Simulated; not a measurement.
# The band structure of SiO

A single layer of SiO with a rectangular cell, 2.1 Å from its lowest to its highest nuclei; a = 4.509 Å and b = 2.686 Å in the plane. The plot shows bands computed with PBE (a plane-wave cutoff of 420 eV and 4 × 8 × 1 k-points). Dots are the computed points. Zero is the top of the valence band.

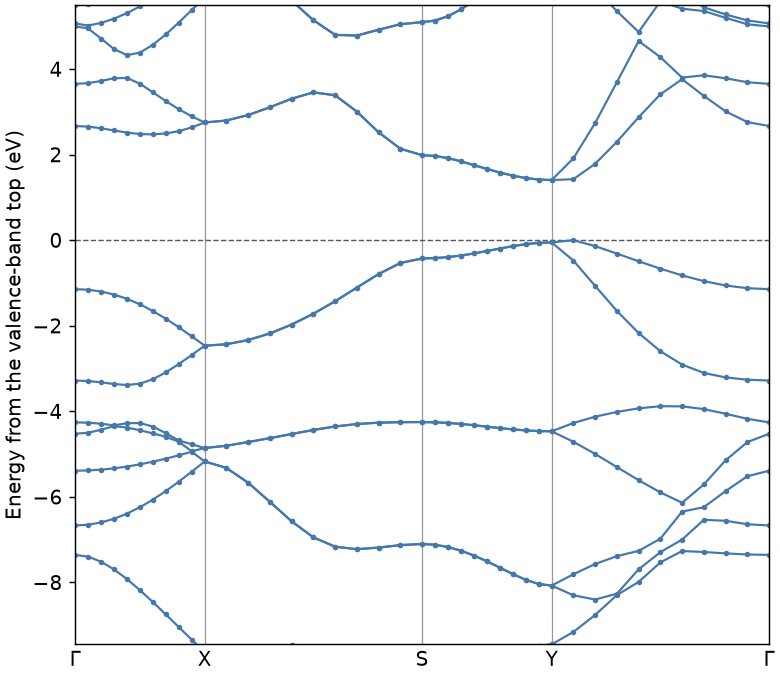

Along this path the valence-band top lies between Y and Γ (about 10 % of the way from Y) and the conduction-band bottom at Y. The gap between them is 1.41 eV and indirect; the smallest vertical gap is 1.43 eV, between Y and Γ (about 10 % of the way from Y). The uppermost set of filled bands, two in number, spans 3.4 eV on these lines. PBE as a rule gives too small a gap, so the measured one is probably larger.

| point | highest filled (eV) | lowest empty (eV) | difference (eV) |
| --- | --- | --- | --- |
| Γ | −1.14 | 2.67 | 3.81 |
| X | −2.46 | 2.75 | 5.22 |
| S | −0.43 | 1.99 | 2.41 |
| Y | −0.05 | 1.41 | 1.46 |

Run time: 5.7 s on 4 threads of Arm Neoverse V1, shared host (SCF and bands, PBE, SiO, 4 atoms, k-mesh 4×8×1, cutoff 420 eV).
